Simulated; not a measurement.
# Amorphous Si₇Ge₃: ring sizes

Amorphous Si₇Ge₃ at 3.16 g/cm³. The cell comes from a melt at 3500 K, run with Tersoff's potential (1989) and cooled to 700 K at 30 K/ps. After that the atoms were relaxed with PBE in the fixed cell. The density was set from the start.

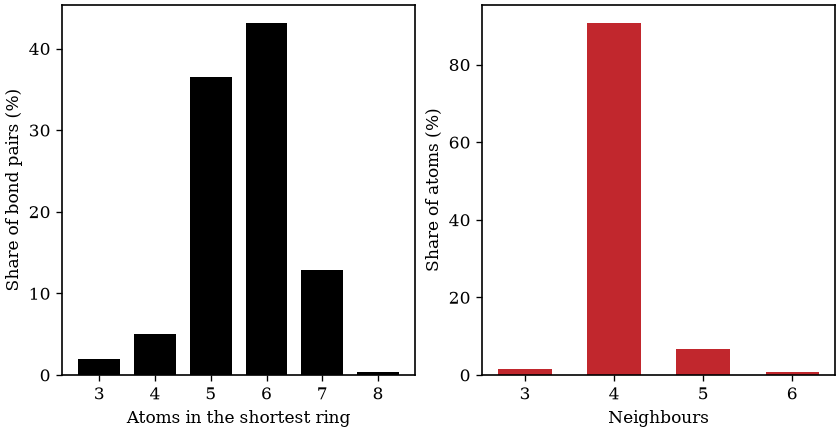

For every two bonds that meet at an atom, the left panel takes the smallest closed loop of bonds that runs through both. In crystalline silicon, germanium and diamond this is always a ring of six. Here 43 % of the pairs close in six atoms, 37 % in five and 13 % in seven. 91 % of the atoms have four neighbours, 7 % five, 2 % three and 1 % six. Odd rings can't occur in a diamond lattice, so they measure how far the network is from a crystal.

Unless a measurement is named, the values are calculated.

The run (relaxation of atoms, PBE, Si7Ge3, 120 atoms, k-mesh 1×1×1, cutoff 420 eV) took 14 min on 4 threads of Arm Neoverse V1, shared host.
